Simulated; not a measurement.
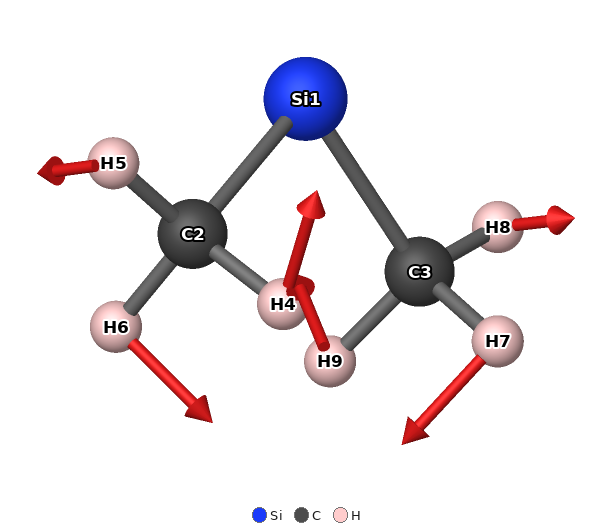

The arrows show one normal mode. Harmonic vibrations computed with RKS PBE0-D4/def2-TZVP at a stationary point of the same level. It is a saddle point of order 1.

What kind of motion is it?

Answer. A torsion or out-of-plane motion in which bond lengths and bond angles hardly change.

At what wavenumber does it lie?

Answer. 96i cm⁻¹; it is mode 1 of 21 counted from the lowest.

A run of the PBE0-D4/def2-TZVP vibrational analysis behind this (9 atoms in its input) took 43 s of wall time on 4 threads of Arm Neoverse V1. The host was shared, and the program was a development build.
